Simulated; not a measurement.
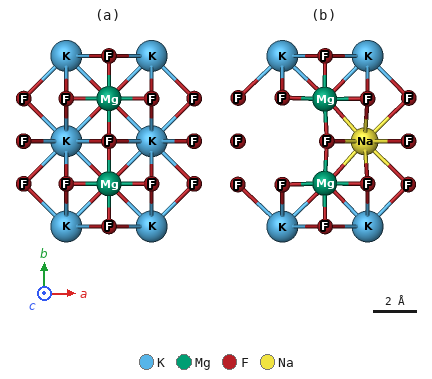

Left: perfect KMgF3. Right: the same region with a pair of point defects, after relaxing the atoms in a supercell of 40 sites. The picture is a ball-and-stick view of the atoms within 4.8 Å of one point, in a slice 4.2 Å thick across the line of sight, seen along the c axis.

The calculation used DFT, PBEsol, PAW, plane waves. Settings: plane-wave cutoff 420 eV; k-point mesh 1 × 1 × 1; mesh shifted by (0.25, 0.25, 0.25); collinear spin. Fermi-Dirac smearing of 0.01 eV. A uniform background neutralises the charged cell. The axes drawn are those of the host's conventional cell.

What kind of defect was made?

A potassium atom is replaced by sodium and a potassium atom is taken out (a vacancy), the two sites 4.0 Å apart.

The charge state of the cell is +1.

How does the lattice respond?

In the host the K atom has 12 F at 2.82 Å; the Na atom ends with 12 F at 2.65 to 2.90 Å. Around the empty K site the host had 12 F at 2.82 Å; after relaxation the nearest atoms are 12 F at 2.87 to 2.91 Å, 8 Mg at 3.41 to 3.43 Å. Of the host's atoms, a fluorine atom moves furthest from its site, by 0.10 Å. The Na atom itself moves about 0.14 Å from where it was put, the exact value depending on how a shift of the host is counted. The cell's net moment is 2.00 μB.

Limits of the set-up: the periodic images lie only 8.0 Å apart, so the values are limited by the cell's size; the cell is charged, on a uniform background, and energies carry no finite-size correction.

Time and hardware: the PBEsol relaxation behind this (39 atoms in its input) needed 74 s (wall time) on 7 threads of Arm Neoverse V2. The command was `dft run in.yaml --threads 7 --pin off --max-ram 13300MiB --runs-dir r --events-out ev --progress --plain`. The machine was shared with other jobs. The program was a development build.
